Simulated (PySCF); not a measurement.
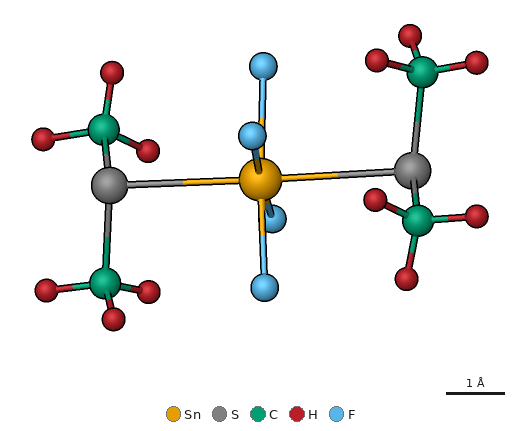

Starting structure of C$_{4}$H$_{12}$F$_{4}$S$_{2}$Sn. A ball-and-stick model, seen from a free direction.

The start comes from GFN2-xTB. Its atoms were then displaced at random by about 0.03 Å.

These are results of PySCF 2.14.0, density-fitted response routines, PBE0-D3(BJ)/def2-SVP geometry optimisation, gas phase, not measurements.

```xyz
23

Sn    0.0626   -0.0774    0.0137
S    -0.1679   -0.0046    2.6712
C    -1.4099   -1.3330    2.8599
C    -1.1382    1.4446    2.8711
H    -2.1889   -1.2023    2.1719
H    -1.6991   -1.3148    3.9106
H    -0.8095   -2.2595    2.6519
H    -2.0261    1.3797    2.1774
H    -1.5876    1.4830    3.9691
H    -0.6584    2.3129    2.6829
S     0.1236   -0.0259   -2.6493
C     1.2646   -1.4346   -2.8563
C     1.2534    1.3564   -2.9209
H     2.0420   -1.3377   -2.1807
H     1.5628   -1.5104   -3.9097
H     0.6710   -2.2808   -2.6043
H     2.1736    1.2287   -2.2111
H     1.6530    1.3401   -3.9049
H     0.8121    2.2277   -2.6611
F     2.0246   -0.0556   -0.0263
F    -2.1460    0.0809    0.0113
F     0.1016    2.0325   -0.0313
F    -0.0561   -2.0603   -0.0564
```

Predict the outcome.

H10 moves most after the best rigid fit: 0.27 Å. By element the largest moves are H 0.27 Å, F 0.18 Å, C 0.16 Å, Sn 0.10 Å, S 0.09 Å. Near-neighbour distances that change, for instance: Sn1–F21 2.214 → 1.971 Å, Sn1–F22 2.111 → 1.966 Å, C4–H9 1.187 → 1.098 Å, C13–H19 1.011 → 1.097 Å. Among the angles between lasting bonds that change: S2–C4–H10 115.2° → 106.1°, H17–C13–H18 105.3° → 112.5°, H8–C4–H9 105.8° → 112.5°. After 13 geometry steps the energy has fallen by 36.1 kcal/mol. Cost: 4.7 min on 2 threads of Intel(R) Xeon(R) 6975P-C, on a shared host.

The structure at the end:

```xyz
23

Sn   -0.0072   -0.0017   -0.0003
S    -0.1127    0.0117    2.6046
C    -1.2874   -1.3528    2.7659
C    -1.1937    1.4531    2.7539
H    -2.1274   -1.1742    2.0817
H    -1.6099   -1.4354    3.8121
H    -0.7524   -2.2557    2.4454
H    -2.0439    1.3241    2.0711
H    -1.5080    1.5679    3.7992
H    -0.5998    2.3149    2.4235
S     0.1005   -0.0067   -2.6063
C     1.1748   -1.4528   -2.7612
C     1.2828    1.3520   -2.7626
H     2.0250   -1.3306   -2.0769
H     1.4916   -1.5627   -3.8065
H     0.5771   -2.3136   -2.4361
H     2.1218    1.1660   -2.0794
H     1.6047    1.4373   -3.8087
H     0.7526    2.2561   -2.4373
F     1.9601   -0.0901   -0.0709
F    -1.9746    0.0855    0.0789
F     0.0789    1.9620   -0.0068
F    -0.0958   -1.9646   -0.0051
```

The end point in the same view:

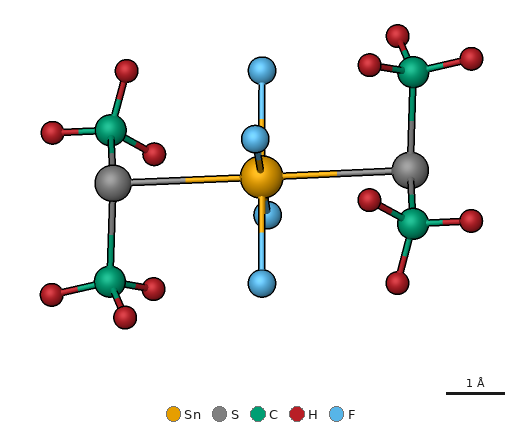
